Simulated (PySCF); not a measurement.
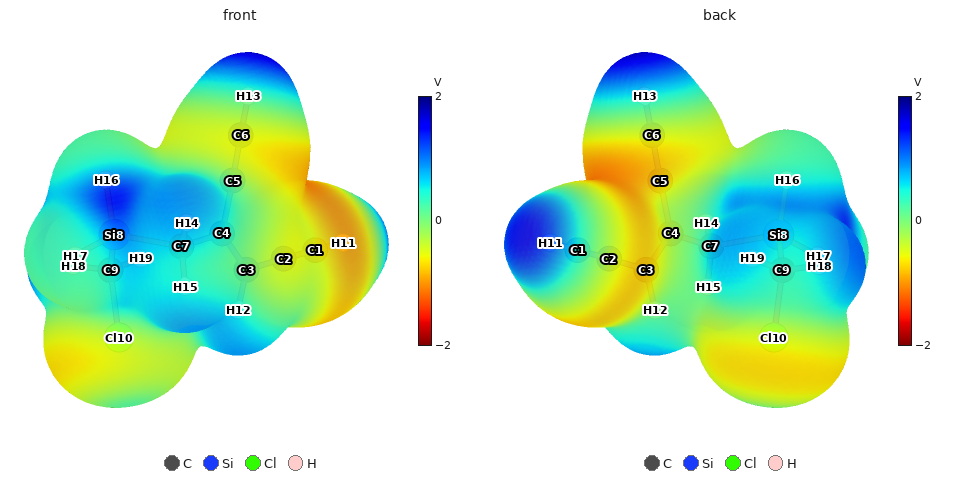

The picture shows: C$_{8}$H$_{9}$ClSi (SMILES C#C/C=C(\C#C)C[SiH2]CCl). The molecular electrostatic potential painted on the density surface at 0.002 e/bohr³, seen from the front and from behind; the colour scale runs from red (negative) to blue (positive).

Geometry: GFN2-xTB.

These are results of PBE0/pcSseg-1, SCF density, gas phase, non-relativistic (PySCF 2.14.0), not measurements.

```xyz
19

C    -3.2914   -1.1287   -1.4466
C    -2.3304   -0.4370   -1.2383
C    -1.1991    0.3678   -1.0280
C    -0.6875    0.6341    0.1883
C    -1.2719    0.1004    1.3583
C    -1.7480   -0.3333    2.3724
C     0.5456    1.4585    0.3784
Si    2.0646    0.3425    0.7011
C     2.1197   -0.9615   -0.6976
Cl    2.3239   -0.1284   -2.2638
H    -4.1332   -1.7288   -1.6218
H    -0.7344    0.7787   -1.9156
H    -2.1774   -0.7209    3.2473
H     0.4120    2.1339    1.2241
H     0.7210    2.0657   -0.5106
H     1.9291   -0.3850    1.9661
H     3.2901    1.1408    0.6520
H     2.9559   -1.6490   -0.6022
H     1.2016   -1.5406   -0.7712
```

Which sites attract a positive test charge, and which a negative one?

A positive charge is drawn to the negative regions and a negative charge to the positive ones. The most negative region (about −1.1 V, or −25 kcal/mol for a unit charge) lies over C1, C2, C5 and C6, the most positive (about +1.6 V, or +37 kcal/mol for a unit charge) over H13. Cl10 shows a σ-hole: about +0.2 V at the tip opposite its bond, against about −0.4 V, or −9 kcal/mol for a unit charge on its flanks.

What dipole moment does the calculation give?

Its dipole moment is 1.95 D.

Cost: the PBE0/pcSseg-1 NMR shielding run behind this (19 atoms in its input) took 61 s of wall time on one thread of Arm Neoverse V2, with a peak memory of 1.1 GiB. The host was shared with other jobs.
